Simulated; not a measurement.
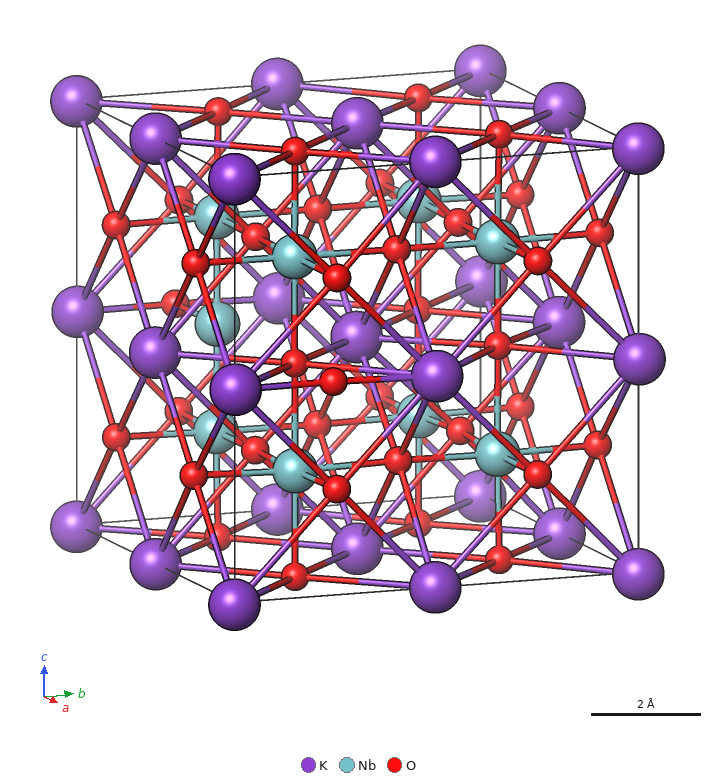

Figure 1. The structure as given in the input (ball-and-stick view of the cell of the calculation, seen slightly off an axis).

Geometry relaxation of K8Nb9O24 (part 1 of 3)

System: K8Nb9O24 (defect cell, 41 atoms in the cell).
Method: DFT, PBEsol, PAW, plane waves.

### Output
```
Pseudopotentials: kind: paw
Functional definition: PBEsol
  exchange = pbesol_x
  correlation = pbesol_c
Crystal: 41 atoms, lattice volume = 506.826 Å³
Basis set: ecut = 420 eV, 9843 PW (Γ), exchange–correlation on 108×108×108 points (8 copies of the dense FFT grid, shifted against one another)
Bands: 208, of which v1, the nominal top of the filled ones, is band 167 counted from 1 (166 counted from 0)
Symmetry: 1 space group operations
k-points: 1
Non-local potential: K, projectors of the file, l = 0: 3, l = 1: 2, l = 2: 2
Non-local potential: Nb, projectors of the file, l = 0: 3, l = 1: 2, l = 2: 2, l = 3: 1
Non-local potential: O, projectors of the file, l = 0: 2, l = 1: 2, l = 2: 1
PAW form: soft (Blöchl's): semilocal exchange-correlation on the pseudo side does not see the compensation charge
PAW frozen core: K, regenerated for the run's functional, and the local potential with it (the file was generated under x = pbe(κ = 0.804, μ = 0.2195149727645171), c = pbe(β = 0.06672455060314922))
PAW frozen core: Nb, regenerated for the run's functional, and the local potential with it (the file was generated under x = pbe(κ = 0.804, μ = 0.2195149727645171), c = pbe(β = 0.06672455060314922))
PAW frozen core: O, regenerated for the run's functional, and the local potential with it (the file was generated under x = pbe(κ = 0.804, μ = 0.2195149727645171), c = pbe(β = 0.06672455060314922))
PAW one-centre angular grid: K, 110 points (default); XC on 64 Gauss nodes
PAW one-centre angular grid: Nb, 590 points (default); XC on 64 Gauss nodes
PAW one-centre angular grid: O, 110 points (default); XC on 64 Gauss nodes
Initial density: superposition of atomic densities (chi_scale 0.1, normalization cell, long waves kept (reshape's long-wave potential 0.30 eV rms))
Starting moments: Σ|m| = 0.999 μB on 9 of 41 sites
Initial wavefunctions: pseudopotential atomic-orbital guess
Functional: x = pbesol(κ = 0.804, μ = 0.12345679012345678), c = pbesol(β = 0.046)
SCF iter   1: F=—  HF=-66079.529361 eV  |F-HF|=—  |Δ(HF+E_count)|=         —  Δρ=4.88e-2 (↑4.88e-2 ↓4.76e-2)  dr2=1.12e2  dr2_m=1.03e-1  M=0.993 μB ∫|m|=1.180 μB  β_m=0.30  ethr=3.10e-3  ⟨swp⟩=6.0  Hψ=1781  notcnv=0  defer=22
Mixer restart at iter 1: flushing history
preconditioner: auto → Resta (q_TF=auto, 2.544 Å⁻¹)  ε∞=5.0  [insulator: Δε(μ)=0.106 eV  Ē_g=12.846 eV  σ=0.010 eV  W_gap=0.99  n_scr=146 (ndim 8)  ℏωp=25.8 eV  f_vac=0.000  D(μ)=1.31/eV (n_scr^D=0)  ε∞_Penn≈5.0]
spin=Collinear: Resta preconditioning applied to the charge; magnetization (m = ρ↑ − ρ↓) channel mixes plain (no charge-response kernel on spin).
SCF iter   2: F=—  HF=-66069.260535 eV  |F-HF|=—  |Δ(HF+E_count)|=    1.03e1  Δρ=2.87e-2 (↑2.87e-2 ↓2.76e-2)  dr2=3.17e1  dr2_m=7.35e-2  M=0.984 μB ∫|m|=1.107 μB  β_m=0.45  ethr=3.10e-3  ⟨swp⟩=3.0  Hψ=828  notcnv=0  defer=64
SCF iter   3: F=—  HF=-66067.905016 eV  |F-HF|=—  |Δ(HF+E_count)|=    1.36e0  Δρ=1.68e-2 (↑1.68e-2 ↓1.11e-2)  dr2=2.76e0  dr2_m=3.20e-1  M=1.512 μB ∫|m|=1.542 μB  β_m=0.61  ethr=3.10e-3  ⟨swp⟩=3.0  Hψ=832  notcnv=0  defer=64
SCF iter   4: F=—  HF=-66069.706729 eV  |F-HF|=—  |Δ(HF+E_count)|=    1.80e0  Δρ=8.35e-3 (↑8.35e-3 ↓7.06e-3)  dr2=8.64e-1  dr2_m=9.70e-2  M=1.519 μB ∫|m|=1.584 μB  β_m=0.69  ethr=8.29e-4  ⟨swp⟩=3.5  Hψ=736  notcnv=0  defer=63
SCF iter   5: F=—  HF=-66069.839846 eV  |F-HF|=—  |Δ(HF+E_count)|=   1.33e-1  Δρ=4.58e-3 (↑4.26e-3 ↓4.58e-3)  dr2=3.53e-1  dr2_m=8.11e-3  M=1.473 μB ∫|m|=1.721 μB  β_m=0.64  ethr=2.59e-4  ⟨swp⟩=3.0  Hψ=800  notcnv=0  defer=66
SCF iter   6: F=—  HF=-66069.785674 eV  |F-HF|=—  |Δ(HF+E_count)|=   5.42e-2  Δρ=2.64e-3 (↑2.08e-3 ↓2.64e-3)  dr2=5.97e-2  dr2_m=1.19e-2  M=1.211 μB ∫|m|=1.697 μB  β_m=0.66  ethr=1.06e-4  ⟨swp⟩=2.0  Hψ=654  notcnv=0  defer=66
SCF iter   7: F=—  HF=-66069.842793 eV  |F-HF|=—  |Δ(HF+E_count)|=         —  Δρ=2.61e-3 (↑2.35e-3 ↓2.61e-3)  dr2=9.35e-3  dr2_m=2.64e-2  M=1.000 μB ∫|m|=1.841 μB  β_m=0.66  ethr=1.79e-5  ⟨swp⟩=2.0  Hψ=768  notcnv=0  defer=66
Mixer restart at iter 7: flushing history
SCF iter   8: F=—  HF=-66069.843685 eV  |F-HF|=—  |Δ(HF+E_count)|=   8.93e-4  Δρ=1.20e-3 (↑1.20e-3 ↓1.15e-3)  dr2=3.22e-3  dr2_m=5.56e-3  M=1.000 μB ∫|m|=1.878 μB  β_m=0.83  ethr=2.81e-6  ⟨swp⟩=2.5  Hψ=762  notcnv=0  defer=66
SCF iter   9: F=—  HF=-66069.840689 eV  |F-HF|=—  |Δ(HF+E_count)|=   3.00e-3  Δρ=8.29e-4 (↑8.29e-4 ↓8.08e-4)  dr2=9.72e-3  dr2_m=5.72e-4  M=1.000 μB ∫|m|=1.907 μB  β_m=0.83  ethr=9.68e-7  ⟨swp⟩=2.5  Hψ=755  notcnv=0  defer=66
SCF iter  10: F=—  HF=-66069.839080 eV  |F-HF|=—  |Δ(HF+E_count)|=   1.61e-3  Δρ=1.67e-4 (↑1.67e-4 ↓1.50e-4)  dr2=1.98e-4  dr2_m=5.92e-5  M=1.000 μB ∫|m|=1.917 μB  β_m=0.90  ethr=9.68e-7  ⟨swp⟩=2.0  Hψ=729  notcnv=0  defer=66
SCF iter  11: F=—  HF=-66069.839132 eV  |F-HF|=—  |Δ(HF+E_count)|=   5.23e-5  Δρ=9.95e-5 (↑9.95e-5 ↓7.29e-5)  dr2=1.14e-4  dr2_m=7.49e-6  M=1.000 μB ∫|m|=1.922 μB  β_m=0.79  ethr=5.95e-8  ⟨swp⟩=2.0  Hψ=735  notcnv=0  defer=66
SCF iter  12: F=—  HF=-66069.839122 eV  |F-HF|=—  |Δ(HF+E_count)|=   1.00e-5  Δρ=3.92e-5 (↑3.15e-5 ↓3.92e-5)  dr2=1.81e-5  dr2_m=1.52e-6  M=1.000 μB ∫|m|=1.922 μB  β_m=0.75  ethr=3.43e-8  ⟨swp⟩=2.0  Hψ=681  notcnv=0  defer=66
SCF iter  13: F=-66069.839119 eV  HF=-66069.839121 eV  |F-HF|=1.92e-6  |Δ(HF+E_count)|=   1.25e-6  Δρ=1.64e-5 (↑1.23e-5 ↓1.64e-5)  dr2=2.83e-6  dr2_m=3.06e-7  M=1.000 μB ∫|m|=1.922 μB  ethr=5.44e-9  ⟨swp⟩=15.0  Hψ=2151  notcnv=0
SCF 1 converged in 13 iterations: F = -66069.839119 eV  dr2 = 2.83e-6
  greatest PAW one-centre occupation: 0.998 electrons in one spin orbital (limit 2), on the Nb atom at site 15 (counted from 0), in its partial waves of l = 0
relax step   1: F+E_penalty+E_count = -66069.83911913 eV  Δ(F+E_penalty+E_count) = +0.000e0 eV  max|allowed force component| = 1.182e1 eV/Å  Δτ_max = 0.0000 Å  (13 SCF iters, dr2 threshold 2.25e-5 eV, accepted)
Initial density: handed on by an earlier stage of this run
Starting moments: Σ|m| = 0.999 μB on 9 of 41 sites; this step starts from the density that it was given
Initial wavefunctions: those handed on with the density
iter 1 solved again at ethr=1.19e-3 eV; its pass at ethr=3.10e-3 eV (dr2=3.97e0 eV) is discarded
SCF iter   1: F=—  HF=-66074.871139 eV  |F-HF|=—  |Δ(HF+E_count)|=         —  Δρ=1.21e-2 (↑1.10e-2 ↓1.21e-2)  dr2=3.98e0  dr2_m=1.63e-1  M=0.926 μB ∫|m|=1.490 μB  β_m=0.30  ethr=1.19e-3  ⟨swp⟩=1.0  Hψ=1667  notcnv=0  defer=36
preconditioner: auto → Resta (q_TF=auto, 2.544 Å⁻¹)  ε∞=5.5  [insulator: Δε(μ)=0.055 eV  Ē_g=12.144 eV  σ=0.010 eV  W_gap=0.87  n_scr=146 (ndim 8)  ℏωp=25.8 eV  f_vac=0.010  D(μ)=15.34/eV (n_scr^D=92)  ε∞_Penn≈5.5]
spin=Collinear: Resta preconditioning applied to the charge; magnetization (m = ρ↑ − ρ↓) channel mixes plain (no charge-response kernel on spin).
SCF iter   2: F=—  HF=-66075.086614 eV  |F-HF|=—  |Δ(HF+E_count)|=   2.15e-1  Δρ=7.65e-3 (↑6.76e-3 ↓7.65e-3)  dr2=1.27e0  dr2_m=8.62e-2  M=1.000 μB ∫|m|=1.474 μB  β_m=0.48  ethr=1.19e-3  ⟨swp⟩=2.0  Hψ=439  notcnv=0  defer=53
SCF iter   3: F=—  HF=-66075.136402 eV  |F-HF|=—  |Δ(HF+E_count)|=   4.98e-2  Δρ=2.63e-3 (↑2.55e-3 ↓2.63e-3)  dr2=1.38e-1  dr2_m=1.20e-2  M=1.000 μB ∫|m|=1.408 μB  β_m=0.54  ethr=3.82e-4  ⟨swp⟩=3.0  Hψ=770  notcnv=0  defer=66
SCF iter   4: F=—  HF=-66075.115374 eV  |F-HF|=—  |Δ(HF+E_count)|=   2.10e-2  Δρ=1.26e-3 (↑1.26e-3 ↓1.16e-3)  dr2=1.93e-2  dr2_m=2.70e-3  M=1.000 μB ∫|m|=1.347 μB  β_m=0.64  ethr=4.15e-5  ⟨swp⟩=3.0  Hψ=702  notcnv=0  defer=66
relax step   2: F+E_penalty+E_count = -66075.11992998 eV  Δ(F+E_penalty+E_count) = -5.281e0 eV  max|allowed force component| = 5.656e0 eV/Å  Δτ_max = 0.1973 Å  (10 SCF iters, dr2 threshold 1.00e-4 eV, accepted)
preconditioner: auto → Resta (q_TF=auto, 2.544 Å⁻¹)  ε∞=5.5  [insulator: Δε(μ)=0.053 eV  Ē_g=12.176 eV  σ=0.010 eV  W_gap=0.87  n_scr=146 (ndim 8)  ℏωp=25.8 eV  f_vac=0.010  D(μ)=13.30/eV (n_scr^D=80)  ε∞_Penn≈5.5]
spin=Collinear: Resta preconditioning applied to the charge; magnetization (m = ρ↑ − ρ↓) channel mixes plain (no charge-response kernel on spin).
relax step   3: F+E_penalty+E_count = -66076.99606800 eV  Δ(F+E_penalty+E_count) = -1.876e0 eV  max|allowed force component| = 3.391e0 eV/Å  Δτ_max = 0.1948 Å  (9 SCF iters, dr2 threshold 1.00e-4 eV, accepted)
preconditioner: auto → Kerker (q_TF=auto, 2.544 Å⁻¹)  [metal: Δε(μ)=0.005 eV  Ē_g=12.180 eV  σ=0.010 eV  W_gap=0.12  n_scr=146 (ndim 8)  ℏωp=25.8 eV  f_vac=0.010  D(μ)=49.32/eV (n_scr^D=618)]
spin=Collinear: Kerker preconditioning applied to the charge; magnetization (m = ρ↑ − ρ↓) channel mixes plain (no charge-response kernel on spin).
relax step   4: F+E_penalty+E_count = -66078.39551018 eV  Δ(F+E_penalty+E_count) = -1.399e0 eV  max|allowed force component| = 3.924e0 eV/Å  Δτ_max = 0.1952 Å  (12 SCF iters, dr2 threshold 1.00e-4 eV, accepted)
preconditioner: auto → Resta (q_TF=auto, 2.544 Å⁻¹)  ε∞=5.5  [insulator: Δε(μ)=0.040 eV  Ē_g=12.177 eV  σ=0.010 eV  W_gap=0.76  n_scr=146 (ndim 8)  ℏωp=25.8 eV  f_vac=0.010  D(μ)=22.39/eV (n_scr^D=178)  ε∞_Penn≈5.5]
spin=Collinear: Resta preconditioning applied to the charge; magnetization (m = ρ↑ − ρ↓) channel mixes plain (no charge-response kernel on spin).
relax step   5: F+E_penalty+E_count = -66080.02386088 eV  Δ(F+E_penalty+E_count) = -1.628e0 eV  max|allowed force component| = 4.048e0 eV/Å  Δτ_max = 0.1909 Å  (9 SCF iters, dr2 threshold 1.00e-4 eV, accepted)
preconditioner: auto → Resta (q_TF=auto, 2.544 Å⁻¹)  ε∞=5.5  [insulator: Δε(μ)=0.102 eV  Ē_g=12.214 eV  σ=0.010 eV  W_gap=0.99  n_scr=146 (ndim 8)  ℏωp=25.8 eV  f_vac=0.010  D(μ)=1.45/eV (n_scr^D=0)  ε∞_Penn≈5.5]
spin=Collinear: Resta preconditioning applied to the charge; magnetization (m = ρ↑ − ρ↓) channel mixes plain (no charge-response kernel on spin).
relax step   6: F+E_penalty+E_count = -66081.60593536 eV  Δ(F+E_penalty+E_count) = -1.582e0 eV  max|allowed force component| = 2.975e0 eV/Å  Δτ_max = 0.1947 Å  (8 SCF iters, dr2 threshold 1.00e-4 eV, accepted)
preconditioner: auto → Resta (q_TF=auto, 2.544 Å⁻¹)  ε∞=5.4  [insulator: Δε(μ)=0.087 eV  Ē_g=12.244 eV  σ=0.010 eV  W_gap=0.97  n_scr=146 (ndim 8)  ℏωp=25.8 eV  f_vac=0.010  D(μ)=3.01/eV (n_scr^D=6)  ε∞_Penn≈5.4]
spin=Collinear: Resta preconditioning applied to the charge; magnetization (m = ρ↑ − ρ↓) channel mixes plain (no charge-response kernel on spin).
relax step   7: F+E_penalty+E_count = -66082.94433492 eV  Δ(F+E_penalty+E_count) = -1.338e0 eV  max|allowed force component| = 2.441e0 eV/Å  Δτ_max = 0.1949 Å  (9 SCF iters, dr2 threshold 1.00e-4 eV, accepted)
preconditioner: auto → Resta (q_TF=auto, 2.544 Å⁻¹)  ε∞=5.4  [insulator: Δε(μ)=0.083 eV  Ē_g=12.258 eV  σ=0.010 eV  W_gap=0.97  n_scr=146 (ndim 8)  ℏωp=25.8 eV  f_vac=0.010  D(μ)=3.62/eV (n_scr^D=18)  ε∞_Penn≈5.4]
spin=Collinear: Resta preconditioning applied to the charge; magnetization (m = ρ↑ − ρ↓) channel mixes plain (no charge-response kernel on spin).
relax step   8: F+E_penalty+E_count = -66083.94547220 eV  Δ(F+E_penalty+E_count) = -1.001e0 eV  max|allowed force component| = 1.170e0 eV/Å  Δτ_max = 0.1951 Å  (9 SCF iters, dr2 threshold 1.00e-4 eV, accepted)
preconditioner: auto → Resta (q_TF=auto, 2.544 Å⁻¹)  ε∞=5.4  [insulator: Δε(μ)=0.089 eV  Ē_g=12.247 eV  σ=0.010 eV  W_gap=0.98  n_scr=146 (ndim 8)  ℏωp=25.8 eV  f_vac=0.010  D(μ)=2.78/eV (n_scr^D=6)  ε∞_Penn≈5.4]
spin=Collinear: Resta preconditioning applied to the charge; magnetization (m = ρ↑ − ρ↓) channel mixes plain (no charge-response kernel on spin).
relax step   9: F+E_penalty+E_count = -66084.74032233 eV  Δ(F+E_penalty+E_count) = -7.949e-1 eV  max|allowed force component| = 9.291e-1 eV/Å  Δτ_max = 0.2000 Å  (10 SCF iters, dr2 threshold 1.00e-4 eV, accepted)
preconditioner: auto → Resta (q_TF=auto, 2.544 Å⁻¹)  ε∞=5.4  [insulator: Δε(μ)=0.094 eV  Ē_g=12.296 eV  σ=0.010 eV  W_gap=0.98  n_scr=146 (ndim 8)  ℏωp=25.8 eV  f_vac=0.010  D(μ)=1.97/eV (n_scr^D=6)  ε∞_Penn≈5.4]
spin=Collinear: Resta preconditioning applied to the charge; magnetization (m = ρ↑ − ρ↓) channel mixes plain (no charge-response kernel on spin).
relax step  10: F+E_penalty+E_count = -66085.10022753 eV  Δ(F+E_penalty+E_count) = -3.599e-1 eV  max|allowed force component| = 6.593e-1 eV/Å  Δτ_max = 0.2000 Å  (9 SCF iters, dr2 threshold 1.00e-4 eV, accepted)
preconditioner: auto → Resta (q_TF=auto, 2.544 Å⁻¹)  ε∞=5.4  [insulator: Δε(μ)=0.151 eV  Ē_g=12.295 eV  σ=0.010 eV  W_gap=1.00  n_scr=146 (ndim 8)  ℏωp=25.8 eV  f_vac=0.010  D(μ)=0.13/eV (n_scr^D=0)  ε∞_Penn≈5.4]
spin=Collinear: Resta preconditioning applied to the charge; magnetization (m = ρ↑ − ρ↓) channel mixes plain (no charge-response kernel on spin).
the starting moments were not kept: 1 of 9 ended reversed and 2 kept their direction, counting a site from 0.1 of the cell's largest site moment. The largest reversed, site 16 (counted from 0, in the order of the report's site_moments_mub), started with +0.111 μB and closes at -1.3e-2 μB in its sphere.
relax step  11: F+E_penalty+E_count = -66085.13944131 eV  Δ(F+E_penalty+E_count) = -3.921e-2 eV  max|allowed force component| = 1.017e0 eV/Å  Δτ_max = 0.1791 Å  (9 SCF iters, dr2 threshold 1.00e-4 eV, accepted)
preconditioner: auto → Resta (q_TF=auto, 2.544 Å⁻¹)  ε∞=5.4  [insulator: Δε(μ)=0.028 eV  Ē_g=12.330 eV  σ=0.010 eV  W_gap=0.60  n_scr=146 (ndim 8)  ℏωp=25.8 eV  f_vac=0.010  D(μ)=31.98/eV (n_scr^D=340)  ε∞_Penn≈5.4]
spin=Collinear: Resta preconditioning applied to the charge; magnetization (m = ρ↑ − ρ↓) channel mixes plain (no charge-response kernel on spin).
the starting moments were not kept: 1 of 9 ended reversed and 2 kept their direction, counting a site from 0.1 of the cell's largest site moment. The largest reversed, site 16 (counted from 0, in the order of the report's site_moments_mub), started with +0.111 μB and closes at -1.3e-2 μB in its sphere.
relax step  12: F+E_penalty+E_count = -66085.22335524 eV  Δ(F+E_penalty+E_count) = -8.391e-2 eV  max|allowed force component| = 2.017e-1 eV/Å  Δτ_max = 0.0657 Å  (9 SCF iters, dr2 threshold 1.00e-4 eV, accepted)
preconditioner: auto → Kerker (q_TF=auto, 2.376 Å⁻¹)  [metal: Δε(μ)=0.012 eV  Ē_g=12.328 eV  σ=0.010 eV  W_gap=0.29  n_scr=122 (ndim 8)  ℏωp=25.8 eV  f_vac=0.010  D(μ)=45.83/eV (n_scr^D=586)]
spin=Collinear: Kerker preconditioning applied to the charge; magnetization (m = ρ↑ − ρ↓) channel mixes plain (no charge-response kernel on spin).
```

Timing: the run behind this (41 atoms in its input, 2 SCF iterations) took 65 s of wall time on 8 threads of AMD EPYC 9R45. Command: `dft run in.yaml --threads 8 --pin off --max-ram 13300MiB --runs-dir r --events-out ev --progress --plain`. The host was shared, so the time is rough. The program was a development build.
